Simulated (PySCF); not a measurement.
# C3H5 (cyclopropyl): URI-MP2/6-311G(2df,2pd) (sfX2C, density fitting, Cartesian functions)

Aim: the energy change on altering one bond length of C3H5 (cyclopropyl) at URI-MP2/6-311G(2df,2pd) (sfX2C, density fitting, Cartesian functions), from 2 runs. 

Program for the calculation: PySCF 2.14.0.

6 further runs of the same task are left out: 1 that didn't finish, 5 set aside as unsound or not needed.

### Step 1. The system as given

C3H5: 8 atoms, total charge 0, spin state doublet. As SMILES, `[CH]1CC1`. The shape is that of a PBE0-D4/def2-TZVP optimisation.

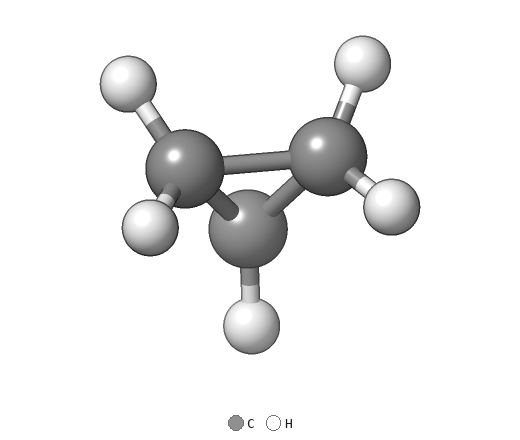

Viewed from a chosen angle; carbon grey, hydrogen white.

### Step 2. A single-point energy at URI-MP2/6-311G(2df,2pd) (sfX2C, density fitting, Cartesian functions)

File geometry.xyz:

```xyz
8
C3H5
C     -0.922400    -0.237300    -0.208900
C      0.037400     0.758900     0.254400
C      0.443600    -0.691200     0.028700
H     -1.570500    -0.284700    -1.070600
H      0.388600     1.518600    -0.439000
H     -0.013700     1.097500     1.285600
H      0.653200    -1.283800     0.915000
H      1.075900    -0.935200    -0.820900
```

File calc.py:

```python
from pyscf import gto, scf, mp
from pyscf import df

molecule = gto.M(
    atom='geometry.xyz',
    charge=0,
    verbose=4,
    spin=1,
    cart=True,
    max_memory=1860,
    basis='6-311g(2df,2pd)',
)

mf = scf.UHF(molecule)
mf = mf.x2c()
mf = mf.density_fit(auxbasis=df.aug_etb(molecule, beta=2.0))
mf.kernel()

pt = mp.MP2(mf, frozen=3).density_fit().run()
energy = pt.e_tot
print(f'total energy: {energy:.8f} hartree')
```

Run with:

```bash
$ OMP_NUM_THREADS=1 python calc.py
```

Log:

```text
PySCF version 2.14.0

[INPUT] num. atoms = 8
[INPUT] num. electrons = 23
[INPUT] charge = 0
[INPUT] spin (= nelec alpha-beta = 2S) = 1
[INPUT] symmetry False subgroup None
[INPUT] Mole.unit = angstrom
[INPUT] Cartesian GTO integrals (6d 10f)
[INPUT] Symbol           X                Y                Z      unit          X                Y                Z       unit  Magmom
[INPUT]  1 C     -0.922400000000  -0.237300000000  -0.208900000000 AA   -1.743083377299  -0.448432009359  -0.394763787422 Bohr   0.0
[INPUT]  2 C      0.037400000000   0.758900000000   0.254400000000 AA    0.070675757059   1.434113155932   0.480746326089 Bohr   0.0
[INPUT]  3 C      0.443600000000  -0.691200000000   0.028700000000 AA    0.838282508857  -1.306178697299   0.054235139775 Bohr   0.0
[INPUT]  4 H     -1.570500000000  -0.284700000000  -1.070600000000 AA   -2.967814878629  -0.538005027664  -2.023140788959 Bohr   0.0
[INPUT]  5 H      0.388600000000   1.518600000000  -0.439000000000 AA    0.734347572006   2.869738092765  -0.829589768684 Bohr   0.0
[INPUT]  6 H     -0.013700000000   1.097500000000   1.285600000000 AA   -0.025889247907   2.073974421710   2.429431905741 Bohr   0.0
[INPUT]  7 H      0.653200000000  -1.283800000000   0.915000000000 AA    1.234369104566  -2.426030398717   1.729099403977 Bohr   0.0
[INPUT]  8 H      1.075900000000  -0.935200000000  -0.820900000000 AA    2.033156337420  -1.767271871693  -1.551276175655 Bohr   0.0

[... 63 lines left out ...]
[... the frontier-level lines of each cycle are left out ...]
cycle= 7 E= -116.496255553293  delta_E= -1.31e-05  |g|= 0.000992  |ddm|= 0.00545
cycle= 8 E= -116.496257712603  delta_E= -2.16e-06  |g|= 0.000419  |ddm|= 0.00229
cycle= 9 E= -116.496258068864  delta_E= -3.56e-07  |g|= 0.00017  |ddm|= 0.00102
cycle= 10 E= -116.496258121398  delta_E= -5.25e-08  |g|= 5.83e-05  |ddm|= 0.000423
cycle= 11 E= -116.496258127603  delta_E= -6.21e-09  |g|= 1.9e-05  |ddm|= 0.000133
cycle= 12 E= -116.4962581283  delta_E= -6.98e-10  |g|= 7.24e-06  |ddm|= 4.31e-05
Extra cycle  E= -116.49625812837  delta_E= -7.01e-11  |g|= 4.53e-06  |ddm|= 8.65e-06
converged SCF energy = -116.49625812837  <S^2> = 0.76138069  2S+1 = 2.0113485

******** <class 'pyscf.mp.dfump2.DFUMP2'> ********
nocc = (np.int64(9), np.int64(8)), nmo = (177, 177)
frozen orbitals 3
Default auxbasis cc-pvtz-jkfit is used for H 6-311g(2df,2pd)
Default auxbasis cc-pvtz-jkfit is used for C 6-311g(2df,2pd)
mem_avail = 1605.27  mem_blk = 0.26  auxlen = 463

E(DFUMP2) = -116.97560562651  E_corr = -0.479347498139242
E(SCS-DFUMP2) = -116.976108900331  E_corr = -0.479850771960442
E_corr(same-spin) = -0.110037952853826
E_corr(oppo-spin) = -0.369309545285417
total energy: -116.97560563 hartree
```

Wall time 6 s (1 thread of AMD EPYC 7B13 (Zen 3), shared host); peak memory 0.34 GiB.

### Step 3. The distorted shape

File input.xyz:

```xyz
8

C     -1.098000    -0.617150     0.137800
C     -0.138200     0.379050     0.601100
C      0.268000    -1.071050     0.375400
H     -1.746100    -0.664550    -0.723900
H      0.388600     1.518600    -0.439000
H     -0.189300     0.717650     1.632300
H      0.477600    -1.663650     1.261700
H      0.900300    -1.315050    -0.474200
```

File input.py:

```python
from pyscf import gto, scf, mp
from pyscf import df

molecule = gto.Mole()
molecule.atom = 'input.xyz'
molecule.charge = 0
molecule.verbose = 4
molecule.basis = '6-311g(2df,2pd)'
molecule.spin = 1
molecule.cart = True
molecule.max_memory = 1860
molecule.build()

calc0 = scf.UHF(molecule)
calc0 = calc0.x2c()
calc0 = calc0.density_fit(auxbasis=df.aug_etb(molecule, beta=2.0))
calc0.kernel()

pt = mp.MP2(calc0, frozen=3).density_fit().run()
e_final = pt.e_tot
print('E = %.10f Eh' % e_final)
```

Run with:

```bash
$ OMP_NUM_THREADS=1 python input.py
```

Log:

```text
PySCF version 2.14.0

[INPUT] num. atoms = 8
[INPUT] num. electrons = 23
[INPUT] charge = 0
[INPUT] spin (= nelec alpha-beta = 2S) = 1
[INPUT] symmetry False subgroup None
[INPUT] Mole.unit = angstrom
[INPUT] Cartesian GTO integrals (6d 10f)
[INPUT] Symbol           X                Y                Z      unit          X                Y                Z       unit  Magmom
[INPUT]  1 C     -1.098000000000  -0.617150000000   0.137800000000 AA   -2.074919284772  -1.166244477775   0.260404259965 Bohr   0.0
[INPUT]  2 C     -0.138200000000   0.379050000000   0.601100000000 AA   -0.261160150415   0.716300687516   1.135914373476 Bohr   0.0
[INPUT]  3 C      0.268000000000  -1.071050000000   0.375400000000 AA    0.506446601383  -2.023991165715   0.709403187162 Bohr   0.0
[INPUT]  4 H     -1.746100000000  -0.664550000000  -0.723900000000 AA   -3.299650786103  -1.255817496080  -1.367972741573 Bohr   0.0
[INPUT]  5 H      0.388600000000   1.518600000000  -0.439000000000 AA    0.734347572006   2.869738092765  -0.829589768684 Bohr   0.0
[INPUT]  6 H     -0.189300000000   0.717650000000   1.632300000000 AA   -0.357725155380   1.356161953294   3.084599953128 Bohr   0.0
[INPUT]  7 H      0.477600000000  -1.663650000000   1.261700000000 AA    0.902533197092  -3.143842867133   2.384267451364 Bohr   0.0
[INPUT]  8 H      0.900300000000  -1.315050000000  -0.474200000000 AA    1.701320429946  -2.485084340109  -0.896108128269 Bohr   0.0

[... 83 lines left out ...]
[... the frontier-level lines of each cycle are left out ...]
cycle= 12 E= -116.411820286784  delta_E= -2.66e-06  |g|= 0.000313  |ddm|= 0.00335
cycle= 13 E= -116.411820988499  delta_E= -7.02e-07  |g|= 0.000122  |ddm|= 0.00341
cycle= 14 E= -116.411821026931  delta_E= -3.84e-08  |g|= 5.48e-05  |ddm|= 0.000628
cycle= 15 E= -116.411821032699  delta_E= -5.77e-09  |g|= 2.82e-05  |ddm|= 0.000118
cycle= 16 E= -116.411821034333  delta_E= -1.63e-09  |g|= 1.47e-05  |ddm|= 0.000129
cycle= 17 E= -116.411821034769  delta_E= -4.36e-10  |g|= 7.96e-06  |ddm|= 0.000117
Extra cycle  E= -116.411821034875  delta_E= -1.06e-10  |g|= 6.06e-06  |ddm|= 9.73e-06
converged SCF energy = -116.411821034875  <S^2> = 0.85735504  2S+1 = 2.1046188

******** <class 'pyscf.mp.dfump2.DFUMP2'> ********
nocc = (np.int64(9), np.int64(8)), nmo = (177, 177)
frozen orbitals 3
Default auxbasis cc-pvtz-jkfit is used for C 6-311g(2df,2pd)
Default auxbasis cc-pvtz-jkfit is used for H 6-311g(2df,2pd)
mem_avail = 1613.96  mem_blk = 0.26  auxlen = 463

E(DFUMP2) = -116.892171030248  E_corr = -0.48034999537306
E(SCS-DFUMP2) = -116.892928883229  E_corr = -0.481107848354184
E_corr(same-spin) = -0.109975553184794
E_corr(oppo-spin) = -0.370374442188266
E = -116.8921710302 Eh
```

Run time: 6.9 s. Hardware: 1 thread of AMD EPYC 7B13 (Zen 3), shared host; peak memory 0.35 GiB.

### Step 4. Results

Level: URI-MP2/6-311G(2df,2pd) (sfX2C, density fitting, Cartesian functions), 3 core orbitals frozen.

| quantity | value |
| --- | --- |
| first shape: total energy | -116.97561 Eh |
| first shape: dipole moment (Hartree–Fock density) | 0.51 D |
| first shape: HOMO energy (Hartree–Fock orbitals) (highest over α and β) | -9.85 eV |
| first shape: LUMO energy (Hartree–Fock orbitals) (lowest over α and β) | 3.48 eV |
| first shape: correlation energy (3 core orbitals frozen) | -479.3 mEh |
| first shape: ⟨S²⟩ of the reference determinant | 0.761 |
| distorted shape: total energy | -116.89217 Eh |
| distorted shape: dipole moment (Hartree–Fock density) | 0.53 D |
| distorted shape: HOMO energy (Hartree–Fock orbitals) (highest over α and β) | -9.94 eV |
| distorted shape: LUMO energy (Hartree–Fock orbitals) (lowest over α and β) | 2.55 eV |
| distorted shape: correlation energy (3 core orbitals frozen) | -480.3 mEh |
| distorted shape: ⟨S²⟩ of the reference determinant | 0.857 |
| energy change with the C2–H5 bond stretched from 1.087 to 1.630 Å | 2.270 eV |

With the C2–H5 bond stretched from 1.087 to 1.630 Å the energy rises by 2.27 eV (52 kcal/mol). The first shape isn't relaxed at this level, so the change isn't measured from a minimum. Mulliken charges (first shape) of the mean-field density run from -0.11 on C1 to +0.07 on H4. ⟨S²⟩ (distorted shape) is 0.86 where a pure doublet has 0.75: the reference is spin-contaminated. Mulliken charges (distorted shape) of the mean-field density run from -0.09 on C1 to +0.08 on H4.
